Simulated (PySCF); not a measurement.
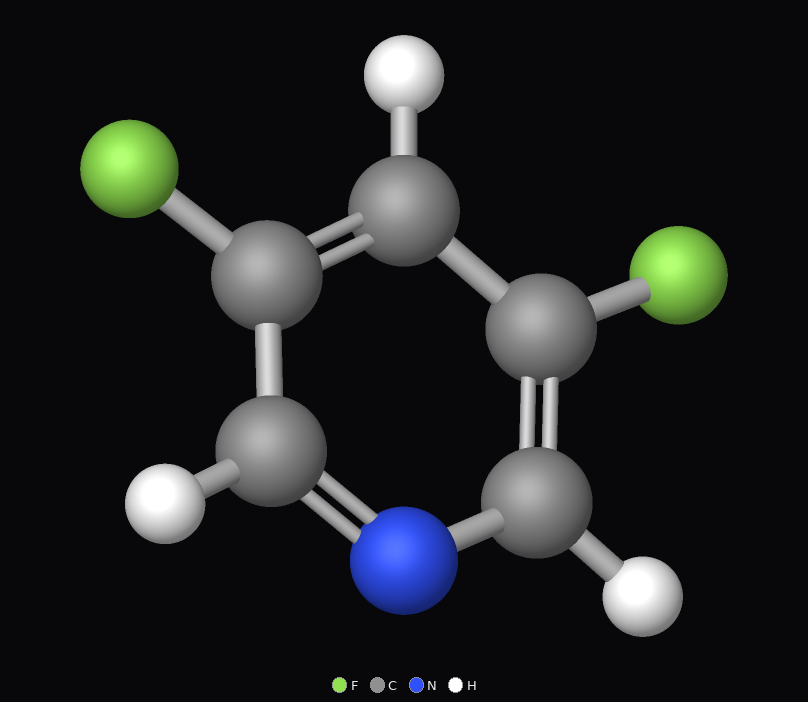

Figure drawn from computed geometries.

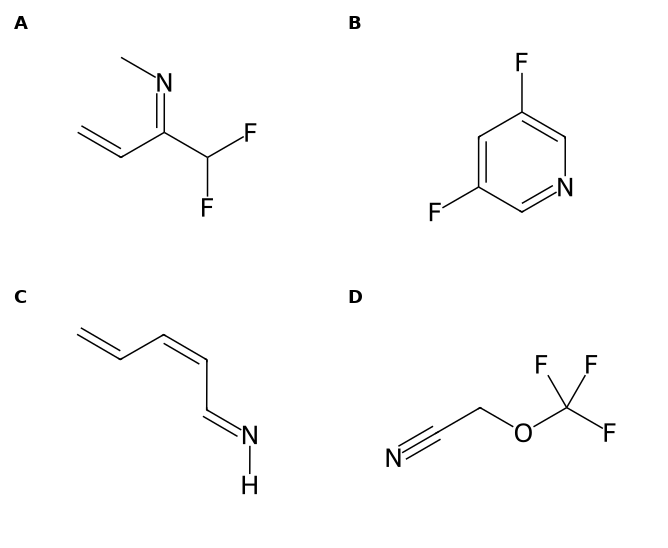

**Which structural formula matches the 3D model?**

B, `Fc1cncc(F)c1`.

Timing: 4 timed runs behind this (inputs of 10 to 15 atoms) took 17 to 46 s of wall time each, on one thread (processor not recorded).
